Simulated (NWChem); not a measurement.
Energy and gradient calculation, with input and output: C$_{2}$H$_{6}$FSi

The run: energy and gradient calculation of C$_{2}$H$_{6}$FSi, multiplicity 2. Method and program: HF/def2-SVP, UHF (NWChem 7.3.0).

The geometry comes from this level: PBE0-D4/def2-TZVP.

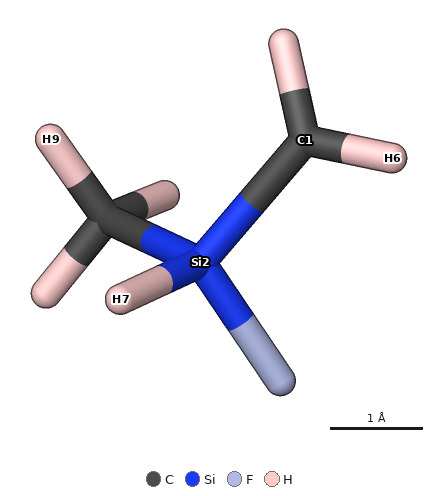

*The structure (stick view, seen at a tilt; atoms are numbered from 1 in the order of the input).*

Bond lengths as drawn: C–H 1.09 Å, C–Si 1.83 to 1.86 Å, F–Si 1.61 Å and H–Si 1.49 Å.

Input file
```
START c2h6fsi
TITLE "C2H6FSi hf"
memory total 2200 mb

GEOMETRY units au noautosym nocenter noautoz
   C   -2.07794285   2.42508554  -0.45069968
   Si  -0.24698720  -0.42273173  -1.19109438
   C    1.84682934  -1.37401987   1.45660090
   F   -2.19623970  -2.67320658  -1.78465735
   H   -1.37118528   3.91116616   0.77573257
   H   -3.92307143   2.79641672  -1.26819520
   H    1.25307739  -0.06481761  -3.54512621
   H    0.76080374  -1.73363475   3.17473989
   H    3.21291236   0.12377706   1.85911256
   H    2.89902885  -3.08441098   0.97925608
END

BASIS spherical bse
   C library def2-SVP
   Si library def2-SVP
   F library def2-SVP
   H library def2-SVP
END

SCF
   nopen 1
   uhf
   thresh 1e-08
   maxiter 80
   print low
END

TASK scf gradient
```

Machine: 1 thread of Intel Xeon (Granite Rapids), 16 GiB of memory available, shared host.

Run as:
```bash
nwchem c2h6fsi.nw > c2h6fsi.out
```

Log
```
Northwest Computational Chemistry Package (NWChem) 7.3.0
             --------------------------------------------------------

           Job information
           ---------------

    nwchem branch   = 7.3.0
    use scalapack   = T
    input           = c2h6fsi.nw
    prefix          = c2h6fsi.
    data base       = ./c2h6fsi.db
    status          = startup
    nproc           =        1

           Memory information
           ------------------

    heap     =     72089594 doubles =      550.0 Mbytes
    stack    =     72089599 doubles =      550.0 Mbytes
    global   =    144179200 doubles =     1100.0 Mbytes (distinct from heap & stack)
    total    =    288358393 doubles =     2200.0 Mbytes
    verify   = yes
    hardfail = no

           Directory information
           ---------------------

  0 permanent = .
  0 scratch   = .

                                NWChem Input Module
                                -------------------

                                    C2H6FSi hf
                                    ----------

                             Geometry "geometry" -> ""
                             -------------------------

 Output coordinates in a.u. (scale by  1.000000000 to convert to a.u.)

  No.       Tag          Charge          X              Y              Z
 ---- ---------------- ---------- -------------- -------------- --------------
    1 C                    6.0000    -2.07794285     2.42508554    -0.45069968
    2 Si                  14.0000    -0.24698720    -0.42273173    -1.19109438
    3 C                    6.0000     1.84682934    -1.37401987     1.45660090
    4 F                    9.0000    -2.19623970    -2.67320658    -1.78465735
    5 H                    1.0000    -1.37118528     3.91116616     0.77573257
    6 H                    1.0000    -3.92307143     2.79641672    -1.26819520
    7 H                    1.0000     1.25307739    -0.06481761    -3.54512621
    8 H                    1.0000     0.76080374    -1.73363475     3.17473989
    9 H                    1.0000     3.21291236     0.12377706     1.85911256
   10 H                    1.0000     2.89902885    -3.08441098     0.97925608

      Atomic Mass
      -----------

      C                 12.000000
      Si                27.976930
      F                 18.998400
      H                  1.007825

 Effective nuclear repulsion energy (a.u.)     169.2425659024

            Nuclear Dipole moment (a.u.)
            ----------------------------
        X                 Y               Z
 ---------------- ---------------- ----------------
   -21.7790935300   -21.7222128200   -24.7263104600

            XYZ format geometry
            -------------------
    10
 geometry
 C                    -1.09960008     1.28330009    -0.23850002
 Si                   -0.13070001    -0.22370001    -0.63030005
 C                     0.97730007    -0.72710005     0.77080006
 F                    -1.16220008    -1.41460010    -0.94440007
 H                    -0.72560005     2.06970015     0.41050003
 H                    -2.07600015     1.47980011    -0.67110005
 H                     0.66310005    -0.03430000    -1.87600014
 H                     0.40260003    -0.91740007     1.68000012
 H                     1.70020012     0.06550000     0.98380007
 H                     1.53410011    -1.63220012     0.51820004

 ==============================================================================
                                internuclear distances
 ------------------------------------------------------------------------------
       center one      |      center two      | atomic units |       a.u.
 ------------------------------------------------------------------------------
    2 Si               |   1 C                |     3.46564  |     3.46564
    3 C                |   2 Si               |     3.50704  |     3.50704
    4 F                |   2 Si               |     3.03588  |     3.03588
    5 H                |   1 C                |     2.05233  |     2.05233
    6 H                |   1 C                |     2.05200  |     2.05200
    7 H                |   2 Si               |     2.81421  |     2.81421
    8 H                |   3 C                |     2.06416  |     2.06416
    9 H                |   3 C                |     2.06678  |     2.06678
   10 H                |   3 C                |     2.06408  |     2.06408
 ------------------------------------------------------------------------------
                         number of included internuclear distances:          9
 ==============================================================================

 ==============================================================================
                                 internuclear angles
 ------------------------------------------------------------------------------
        center 1       |       center 2       |       center 3       |  degrees
 ------------------------------------------------------------------------------
    2 Si               |   1 C                |   5 H                |   122.73
    2 Si               |   1 C                |   6 H                |   122.59
    5 H                |   1 C                |   6 H                |   114.63
    1 C                |   2 Si               |   3 C                |   112.15
    1 C                |   2 Si               |   4 F                |   108.16
    1 C                |   2 Si               |   7 H                |   110.84
    3 C                |   2 Si               |   4 F                |   109.26
    3 C                |   2 Si               |   7 H                |   110.35
    4 F                |   2 Si               |   7 H                |   105.84
    2 Si               |   3 C                |   8 H                |   111.20
    2 Si               |   3 C                |   9 H                |   110.19
    2 Si               |   3 C                |  10 H                |   110.76
    8 H                |   3 C                |   9 H                |   108.17
    8 H                |   3 C                |  10 H                |   108.44
    9 H                |   3 C                |  10 H                |   107.98
 ------------------------------------------------------------------------------
                            number of included internuclear angles:         15
 ==============================================================================

                      Basis "ao basis" -> "" (spherical)
                      -----
  [basis functions not shown]

 Summary of "ao basis" -> "" (spherical)
 ------------------------------------------------------------------------------
       Tag                 Description            Shells   Functions and Types
 ---------------- ------------------------------  ------  ---------------------
 C                          def2-SVP                 6       14   3s2p1d
 Si                         def2-SVP                 8       18   4s3p1d
 F                          def2-SVP                 6       14   3s2p1d
 H                          def2-SVP                 3        5   2s1p

                                 NWChem SCF Module
                                 -----------------

                                    C2H6FSi hf

  ao basis        = "ao basis"
  functions       =    90
  atoms           =    10
  alpha electrons =    21
  beta  electrons =    20
  charge          =   0.00
  wavefunction    = UHF
  input vectors   = atomic
  output vectors  = ./c2h6fsi.movecs
  use symmetry    = F
  symmetry adapt  = F

 Forming initial guess at       0.0s

 Starting SCF solution at       0.2s

       Final UHF  results
       ------------------

         Total SCF energy =   -467.407989373217
      One electron energy =   -982.619970121496
      Two electron energy =    345.969414845848
 Nuclear repulsion energy =    169.242565902432

                       Sz =      0.5000
                 Sz(Sz+1) =      0.7500
                      S^2 =      0.7595

        Time for solution =     11.0s

                              NWChem Gradients Module
                              -----------------------

                         UHF ENERGY GRADIENTS

    atom               coordinates                        gradient
                 x          y          z           x          y          z
   1 C      -2.077943   2.425086  -0.450700    0.004803  -0.006075  -0.002227
   2 Si     -0.246987  -0.422732  -1.191094   -0.009848  -0.003060   0.007600
   3 C       1.846829  -1.374020   1.456601   -0.002550   0.001290  -0.003013
   4 F      -2.196240  -2.673207  -1.784657    0.006074   0.006747   0.001270
   5 H      -1.371185   3.911166   0.775733    0.000340  -0.000205   0.000012
   6 H      -3.923071   2.796417  -1.268195    0.000007  -0.000303   0.000045
   7 H       1.253077  -0.064818  -3.545126    0.001668   0.000944  -0.002628
   8 H       0.760804  -1.733635   3.174740   -0.000377   0.000224  -0.000118
   9 H       3.212912   0.123777   1.859113   -0.000050   0.000450  -0.000296
  10 H       2.899029  -3.084411   0.979256   -0.000067  -0.000014  -0.000645

 Task  times  cpu:       12.9s     wall:       12.9s
 Total times  cpu:       12.9s     wall:       12.9s
```

Key numbers

- outcome: converged
- total energy: −467.407989 hartree
- basis functions: 90
- largest force: 0.659 eV/Å
- ⟨S²⟩: 0.759
- wall time: 14 s
- peak memory: 0.1 GiB
